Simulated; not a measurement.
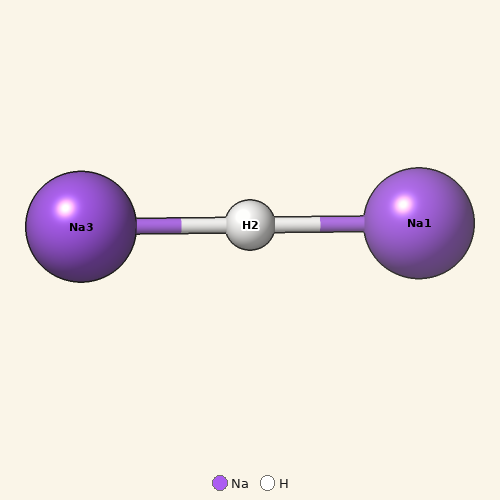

The system is Na + HNa, spin multiplicity 2; the picture shows the reference structure. Coordinates scanned: (1) distance Na1–H2; (2) distance H2–Na3. Nothing is relaxed (the angle Na1–H2–Na3 is fixed at 180 degrees). The scan uses a 9 × 9 grid; 45 points were computed and 36 follow by symmetry. Points are written as (first, second). All energies are given in eV relative to Na far from the relaxed HNa (each part in its own basis). Energies and slopes of some neighbouring points disagree (a jump in structure or state, or too coarse a mesh). In part of the range the unrestricted reference is strongly spin-contaminated. The D4 coefficients can switch as the alkali atoms part, which puts small steps into the map. The calculation used UKS PBE0-D4/aug-cc-pVTZ.

Its coordinates:

| atom | x (Å) | y (Å) | z (Å) |
| --- | --- | --- | --- |
| Na | -1.9720 | 0.0000 | 0.0000 |
| H | 0.0000 | 0.0000 | 0.0000 |
| Na | 1.9720 | 0.0000 | 0.0000 |

Range: distance Na1–H2 from 1.576 to 3.976 Å; distance H2–Na3 from 1.576 to 3.976 Å.

Question: Predict the map.

Answer: The lowest grid point is at (1.972 Å, 1.972 Å), −0.70 eV from Na far from the relaxed HNa (each part in its own basis). The highest grid point, (3.976 Å, 3.976 Å), lies 1.98 eV above the lowest.

| distance H2–Na3 ↓, distance Na1–H2 → | 1.576 | 1.737 | 1.972 | 2.247 | 2.551 | 2.879 | 3.227 | 3.594 | 3.976 |
| --- | --- | --- | --- | --- | --- | --- | --- | --- | --- |
| 3.976 | 0.19 | −0.09 | −0.14 | −0.01 | 0.20 | 0.55 | 0.87 | 1.11 | 1.29 |
| 3.594 | 0.12 | −0.15 | −0.21 | −0.10 | 0.08 | 0.40 | 0.70 | 0.94 | 1.11 |
| 3.227 | 0.04 | −0.24 | −0.31 | −0.22 | −0.09 | 0.20 | 0.48 | 0.70 | 0.87 |
| 2.879 | −0.07 | −0.35 | −0.44 | −0.39 | −0.30 | −0.05 | 0.20 | 0.40 | 0.55 |
| 2.551 | −0.18 | −0.48 | −0.59 | −0.55 | −0.53 | −0.30 | −0.09 | 0.08 | 0.20 |
| 2.247 | −0.20 | −0.52 | −0.66 | −0.63 | −0.55 | −0.39 | −0.22 | −0.10 | −0.01 |
| 1.972 | −0.21 | −0.54 | −0.70 | −0.66 | −0.59 | −0.44 | −0.31 | −0.21 | −0.14 |
| 1.737 | −0.02 | −0.37 | −0.54 | −0.52 | −0.48 | −0.35 | −0.24 | −0.15 | −0.09 |
| 1.576 | 0.35 | −0.02 | −0.21 | −0.20 | −0.18 | −0.07 | 0.04 | 0.12 | 0.19 |

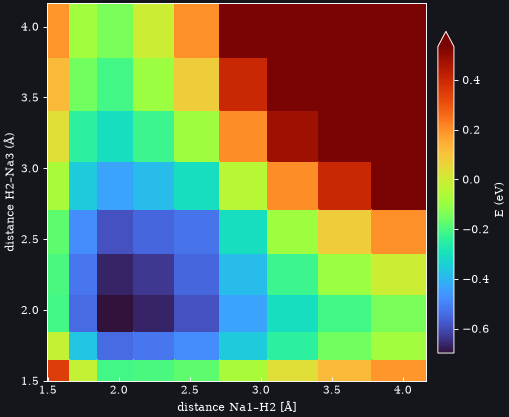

In the figure: one coloured cell a grid point, one colour for all values above the top of the scale.

Each point was launched as `dft run input.yaml --threads 1 --pin off --max-ram 2560MiB --backend cpu --events-out ev --progress --plain --runs-dir out`. The whole map (45 points run) took 18 min on 1 thread of Arm Neoverse N1 (shared host).
